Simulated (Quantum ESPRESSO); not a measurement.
# Electron bands of LiBr

A single layer of LiBr with a hexagonal cell, flat, a = 4.238 Å in the plane. The plot shows bands taken from a PBE calculation by Quantum ESPRESSO (a plane-wave cutoff of 1034 eV). Dots are the computed points. Zero is the top of the valence band.

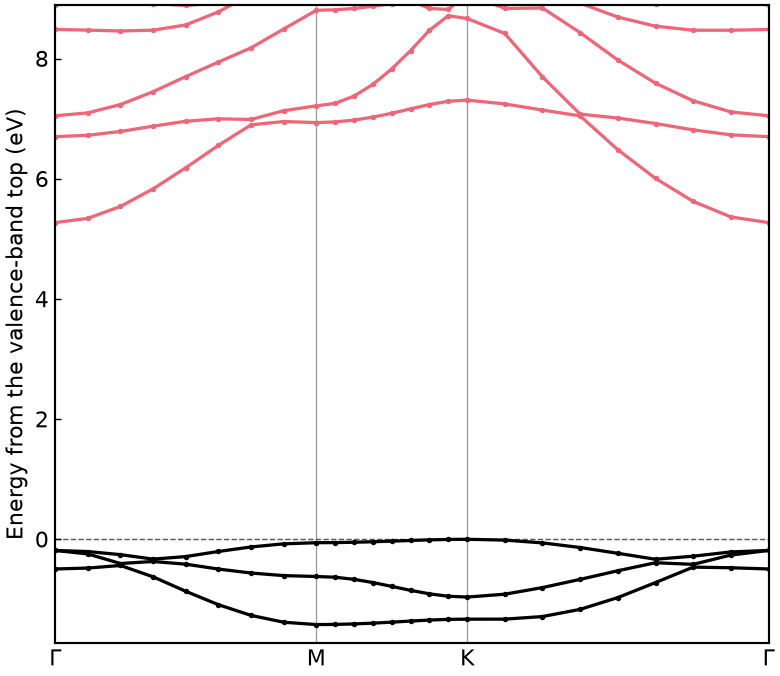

Along this path the valence-band top lies at K and the conduction-band bottom at Γ. That makes an indirect gap of 5.27 eV. Vertical transitions start at 5.46 eV, at Γ. The top valence bands (3 of them) reach down to −1.4 eV. Gaps from PBE tend to fall short of measured ones, often by a third or more. Spin–orbit coupling isn't included.

| point | highest filled (eV) | lowest empty (eV) | difference (eV) |
| --- | --- | --- | --- |
| Γ | −0.19 | 5.27 | 5.46 |
| M | −0.06 | 6.94 | 6.99 |
| K | 0.00 | 7.31 | 7.31 |

Wall times in the study that this comes from, which may hold more runs than are used here (Quantum ESPRESSO's pw.x, PBE, LiBr, 2 atoms, cutoff 76 Ry), all on 4 MPI ranks of Arm Neoverse V1, shared host:

| run | k-mesh | wall time |
| --- | --- | --- |
| SCF | 9×9×1 | 15 s |
| bands at fixed density | – | 13 s |

Each time is that of one step. Some steps read the files of earlier runs, which need not all be listed here.

[This study's Quantum ESPRESSO runs used version 7.5.]
